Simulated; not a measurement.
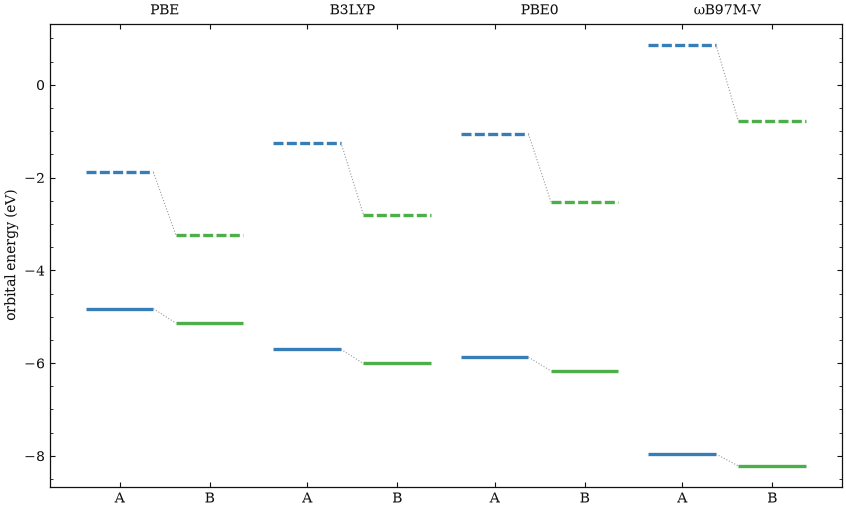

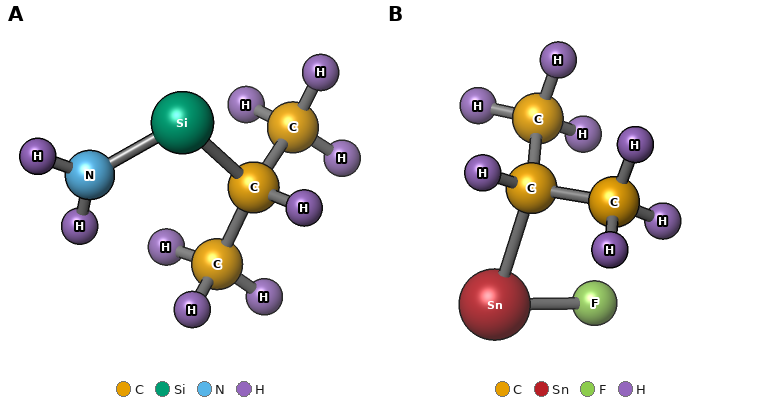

One change: A, C₃H₉NSi (SMILES CC(C)[Si]N), becomes B, C₃H₇FSn (SMILES C[CH](C)[Sn][F]). SiNH₂ (bound through Si) on C is replaced by SnF (bound through Sn). HOMO (solid) and LUMO (dashed) computed in def2-TZVPP at PBE0-D4/def2-TZVP geometries, both minima by their frequencies, gas phase. Empty levels above zero depend strongly on the basis.

Q: What does the change do to HOMO and LUMO?

A: PBE: the HOMO falls by 0.31 eV, the LUMO falls by 1.35 eV, and the separation goes from 2.94 to 1.90 eV. B3LYP: the HOMO falls by 0.31 eV, the LUMO falls by 1.55 eV, and the separation goes from 4.46 to 3.21 eV. PBE0: the HOMO falls by 0.30 eV, the LUMO falls by 1.46 eV, and the separation goes from 4.81 to 3.65 eV. ωB97M-V: the HOMO falls by 0.26 eV, the LUMO falls by 1.66 eV, and the separation goes from 8.83 to 7.43 eV.

Q: Do the functionals agree on the effect?

A: They agree on the direction for both levels; the HOMO shift lies between −0.31 and −0.26 eV and the LUMO shift between −1.66 and −1.35 eV, while the separations themselves differ by up to 5.9 eV between functionals.

Caveats: core potentials past krypton; spin-orbit coupling is left out, and with Sn it can shift these values; one conformer of each flexible molecule.
